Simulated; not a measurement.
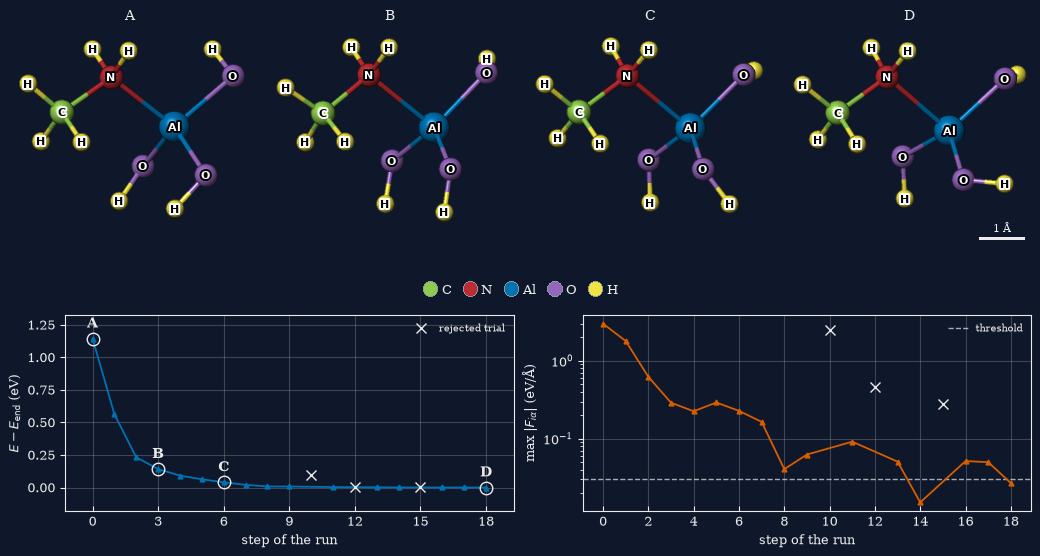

Frames of a relaxation of CH8AlNO3 (coarse preliminary run), marked on the history of the run. A ball-and-stick model, seen at a tilt.

The start comes from a force field.

Computed with an electronic-structure code, RKS PBE-D4/def2-SVP. Set-up: force threshold 0.03 eV/Å; at most 200 steps.

### What happens along the run?

Over 15 accepted moves (18 points after the start) the energy falls by 1.144 eV. The largest force component goes from 3 to 0.027 eV/Å. The line search rejected the trial steps at points 10, 12, 15 of the run, counted from 0. The forces were under the threshold at step 14 (counted from 0), but the run went on from there. An H atom moves most after the best rigid fit: 1.26 Å. Largest moves by element: H 1.26 Å, O 0.51 Å, Al 0.16 Å, N 0.10 Å, C 0.10 Å. Near-neighbour distances that change, for instance: Al–O 1.850 → 1.745 Å, Al–N 1.949 → 2.030 Å, C–H 1.182 → 1.106 Å, H–O 1.034 → 0.969 Å. Bond angles that change, for instance: Al–O–H 103.9° → 117.4°, Al–O–H 104.8° → 118.2°, N–Al–O 108.2° → 96.3°. Among other motions, groups turn about Al–O by about 160°, Al–O by about 65°, Al–O by about 65°. The run took 26 s on 4 threads of Intel Xeon Platinum 8488C, with other jobs on the host. From step 0 to 3: an H atom moves most (0.42 Å), energy −1.002 eV. From step 3 to 6: an H atom moves most (0.59 Å), energy −0.102 eV. From step 6 to 18: an H atom moves most (0.56 Å), energy −0.040 eV.
